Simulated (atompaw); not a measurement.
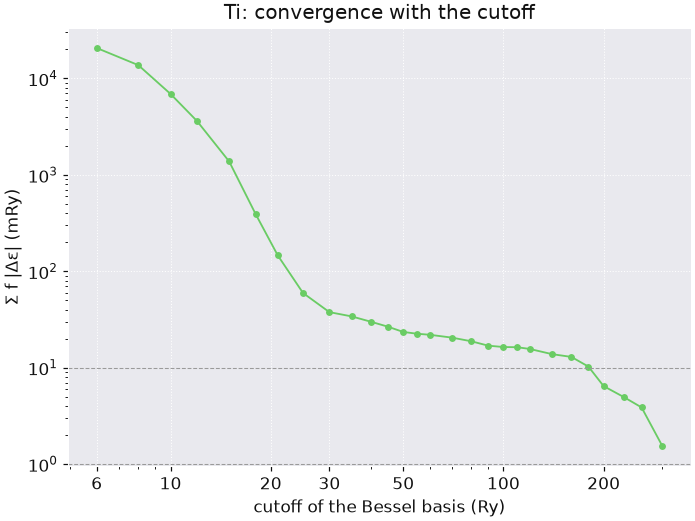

*The pseudo-atom Hamiltonian at the reference potential is diagonalised in spherical Bessel functions (20 bohr box) up to the cutoff. Curve: occupation-weighted sum of the valence levels' distances from their values at 400 Ry.*

- Cutoffs for 10 and 1 mRy in the occupation-weighted sum of levels: 200 Ry and over 300 Ry, on the ladder of cutoffs that was run.
- Error at 55 Ry: about 22 mRy.

## Ti: pseudopotential generation

Titanium (Ti, Z = 22), core [Ne], reference valence 3s2 3p6 3d2 4s0.5 4p0 (an ion of charge +1.5), valence charge 12. Computed at this level: PAW (atompaw) potential, PBE, scalar-relativistic, made with atompaw 4.2.0.5.

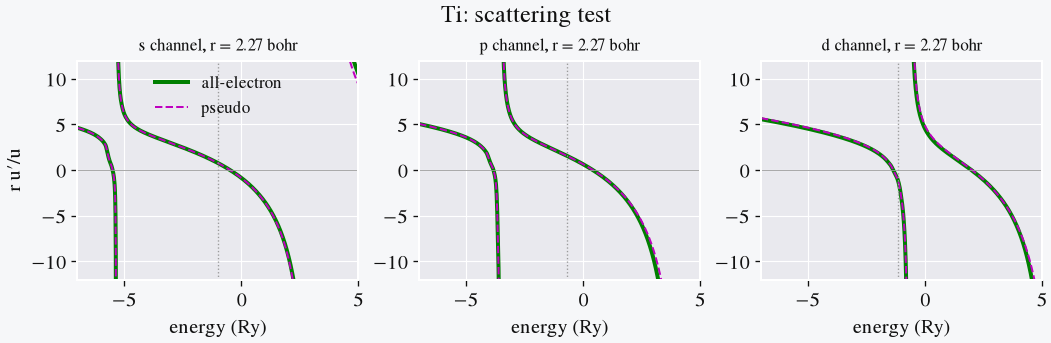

*Logarithmic derivatives r u′/u at the test radius against energy, all-electron atom (solid) and pseudo-atom (dashed). Here u = r R(r). The dotted line marks the reference energy of the channel.*

- Ghost states: the plot shows none: pseudo and all-electron curves have the same branches in all channels drawn. The separate test gives: no ghost state below the valence levels in the s, p, d, f channels.
- Zeros of the logarithmic derivative: s: all-electron -5.5 and -0.5 Ry, pseudo -5.5 and -0.5 Ry; p: all-electron -3.8 and 0.4 Ry, pseudo -3.8 and 0.4 Ry; d: all-electron -1.3 and 2.0 Ry, pseudo -1.3 and 2.0 Ry.

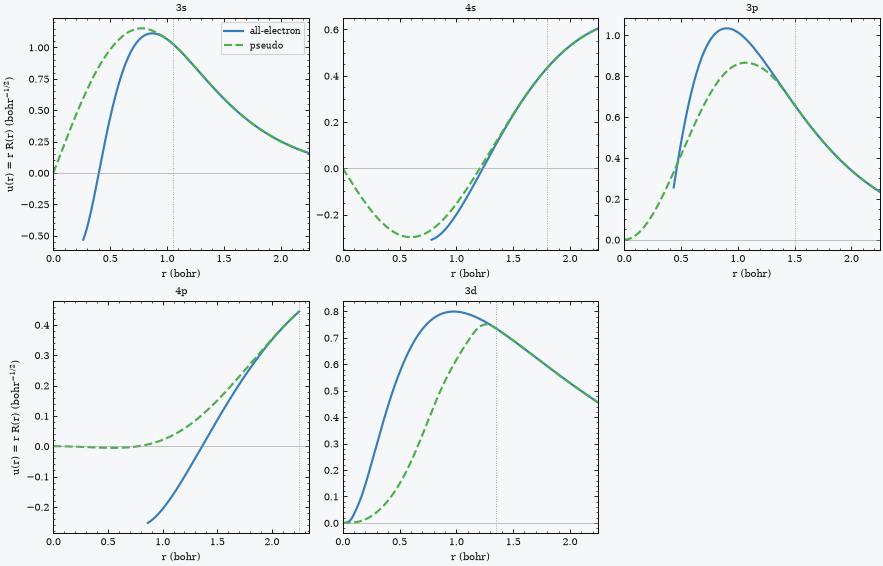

*Pseudo-waves (dashed) against the all-electron radial functions (solid). Dotted lines mark the matching radii. The innermost oscillations of some all-electron curves aren't drawn.*

Pseudo-waves: 3s has no node; 4s has a node at about 1.2 bohr; 3p has no node; 4p has a shallow node near 0.8 bohr; 3d has no node. A node in 4s is allowed, since a lower shell of the same l is also in the valence.

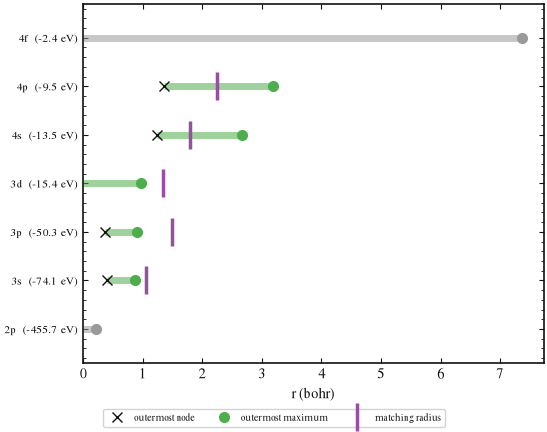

*Outer shells of the all-electron reference atom: each bar runs from the outermost node (or the nucleus) to the outermost maximum of u(r); the tick is the radius chosen for the pseudo-wave. Shells without a tick have no pseudo-wave of their own. Levels, nodes and maxima are from ld1.x, scalar-relativistic.*

- Radii against the shells: 3s: 1.05 bohr, outside the maximum; 3p: 1.50 bohr, outside the maximum; 3d: 1.35 bohr, outside the maximum; 4s: 1.80 bohr, between node and maximum; 4p: 2.25 bohr, between node and maximum.

These pictures come from the run below.

**Input file**
```
Ti 22
GGA-PBE scalarrelativistic loggrid 1500 logderivrange -7 5 301
4 4 3 0 0 0
4 0 0.5
4 1 0
3 2 2
0 0 0
c
c
v
v
c
v
v
v
2
2.25 2.00 2.05 1.25
n
n
y
3.1
n
custom polynom2 7 10 vanderbiltortho besselshape
bessel
1.05
1.80
1.50
2.25
1.35
2.25
```

The lines that ask for output files, and the closing END, are left off the end of the input.

Command:
```bash
atompaw < Ti.input > Ti.log
```

**The program's output**
```
 Completed calculations for Ti (AE)

 Exchange-correlation type: GGA, Perdew-Burke-Ernzerhof

 Radial integration grid is logarithmic
 r0 =   3.7230371E-04 h =   8.1906817E-03   n =      1500 rmax =   8.0000000E+01

 Scalar relativistic calculation

 AEatom converged in  23 iterations
   nz     =  22.00
   delta  =       4.867292944050E-17

 All Electron Orbital energies:
  n  l      occupancy      energy
  1  0      2.0000000E+00 -3.5871209E+02
  2  0      2.0000000E+00 -4.0301966E+01
  3  0      2.0000000E+00 -5.4444186E+00
  4  0      5.0000000E-01 -9.9531618E-01
  2  1      6.0000000E+00 -3.3491829E+01
  3  1      6.0000000E+00 -3.6972586E+00
  4  1      0.0000000E+00 -6.9454941E-01
  3  2      2.0000000E+00 -1.1305530E+00

 Total energy
   Total                    :    -1706.15043368717284

 ---
 Completed calculations for Ti (SC)

 Exchange-correlation type: GGA, Perdew-Burke-Ernzerhof

 Radial integration grid is logarithmic
 r0 =   3.7230371E-04 h =   8.1906817E-03   n =      1500 rmax =   8.0000000E+01

 Scalar relativistic calculation

 SCatom converged in   3 iterations
   nz     =  22.00
   delta  =       8.455363574636E-18

 Valence Electron Orbital energies:
  n  l      occupancy      energy
   3  0      2.0000000E+00 -5.4444186E+00
   4  0      5.0000000E-01 -9.9531618E-01
   3  1      6.0000000E+00 -3.6972586E+00
   4  1      0.0000000E+00 -6.9454941E-01
   3  2      2.0000000E+00 -1.1305530E+00

 Total energy
   Total                    :    -1706.15043368703755
   Valence                  :     -182.22927012458004

 PAW parameters:
       lmax =            2
         rc =    2.2680503935077647
        irc =         1065
   rc_shape =    2.0057918493459810
    rc_vloc =    2.0556980430715082
    rc_core =    1.2574170005185898
   Vloc: truncated form - Vps(r)=A.sin(qr)/r for r<rc
   Projector type: improved polynomial pseudization + Vanderbilt ortho.
   Bessel compensation charge shape zeroed at   2.0058E+00

 Number of basis functions     6
 No.   n  nodes  l      Energy         Cp coeff         Occ
  1    3    2    0   -0.5444419E+01 -0.2547841E+01  0.2000000E+01
  2    4    3    0   -0.9953162E+00 -0.6573444E+02  0.5000000E+00
  3    3    1    1   -0.3697259E+01 -0.4229803E+00  0.6000000E+01
  4    4    2    1   -0.6945494E+00  0.1481084E+02  0.0000000E+00
  5    3    0    2   -0.1130553E+01 -0.1259937E+01  0.2000000E+01
  6  999    1    2    0.3100000E+01  0.1197612E+01  0.0000000E+00

 Eigenvalues of overlap operator (in the basis of projectors):
    1        4.86789947E-01
    2        6.66232930E-01
    3        9.33876547E-01
    4        4.31678639E+01
    5        2.22922958E+02
    6        3.37558537E+02

 Orbital leakage outside PAW augmentation regions
   orb  is_core?  %out_of_sphere
   1 0    T           0.00
   2 0    T           0.00
   3 0    F           0.59
   4 0    F          77.79
   2 1    T           0.00
   3 1    F           1.67
   4 1    F          88.90
   3 2    F          14.71

 Summary of PAW energies
   Total valence energy     :   -182.22926917855386
   Smooth energy            :     50.73898057401537
   One center               :   -232.96824975256922
   Smooth kinetic           :     30.25541457758195
   Vloc energy              :     21.25697231196606
   Smooth exch-corr         :    -10.47006110570415
   One-center xc            :    -72.88252556161449
```

**Key numbers**

- outcome: generated
- cutoffs needed: 200 Ry and over 300 Ry (the cutoffs, on a coarse ladder, from which the occupation-weighted sum of valence levels, in a spherical-Bessel basis at the reference potential, stays within 10 and 1 mRy of its value at 400 Ry); ghost states and empty shells don't enter this sum
- ghost test: no ghost state below the valence levels in the s, p, d, f channels (spherical-Bessel basis up to 400 Ry, 20 bohr box)
- lowest eigenvalue of the overlap operator S in a Bessel basis (separate test): 0.61 (p channel)
- overlap eigenvalues printed by atompaw (projector basis): 0.487, 0.666, 0.934, 43.2, 223, 338
- share of each valence orbital outside the PAW sphere: 3s 1 %, 4s 78 %, 3p 2 %, 4p 89 %, 3d 15 %
- range over which the phases arctan(r u′/u) at the test radius agree within 0.05 rad (a looser test near the poles than one of phase shifts): s: over the whole range computed; p: over the whole range computed; d: up to about 1.4 Ry
- valence energy, all-electron and PAW: −182.2293 and −182.2293 Ry
- hardware: 1 CPU thread, shared host
- wall time: 2.6 s
